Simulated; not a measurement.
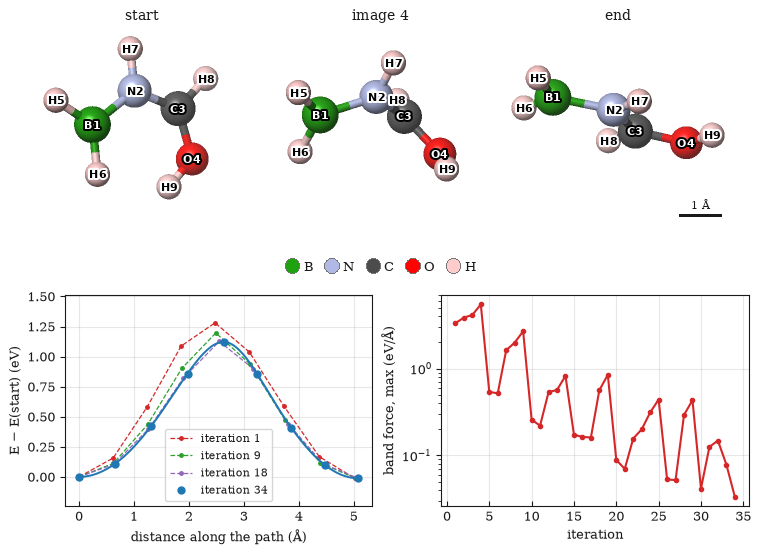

NEB run on CH5BNO (charge +1). Images are numbered from 0 (start) to 8 (end). The plot follows the band through its iterations. A ball-and-stick model, seen at a tilt.

Method: RHF/def2-SVP. Run with 7 movable images; climbing image; force threshold 0.05 eV/Å; iteration limit 60; optimiser L-BFGS; largest step 0.5 Å; starting path by image-dependent pair potential.

How did the profile develop, and is the result final?

The run is converged, with reservations. The band converged in 34 iterations. The largest component of the band force went from 3.3 to 0.034 eV/Å. The climbing image converged on the top of the path. Its curvatures weren't checked. The step length is far from the usual. The first iteration put the highest image at 1.28 eV. The energy climbs by 1.12 eV to image 4 and then falls by 1.13 eV, so the end point sits at −0.01 eV.

The run took about 4 core-minutes on a shared host.
